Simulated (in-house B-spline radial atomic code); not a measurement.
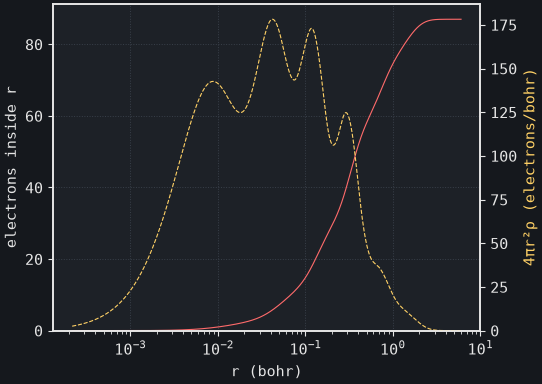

The uranium ion U⁵⁺ in the configuration [Kr] 4d10 4f14 5s2 5p5 5d10 5f2 6s2 6p6 (5p1/2: 1, 5p3/2: 4, 5f5/2: 0.8571, 5f7/2: 1.1429). Method: Dirac-Hartree-Fock, average of configuration, Fermi nucleus, basis-set limit; computed with an in-house B-spline radial code.

The plot shows the number of electrons inside radius r (solid) and the radial density 4πr²ρ (dashed).

Q: Describe it and give its main numbers.

Answer: The count levels off at 87 electrons. Half of them lie within 0.322 bohr, 90 % within 1.22 bohr and 99 % within 2.29 bohr. The radial density has minima at 0.018, 0.075 and 0.21 bohr, where the count stands at 2.1, 10.9 and 30.2; these part the shells that the density resolves.

The calculation behind this took 1.5 s on one thread (processor not recorded).
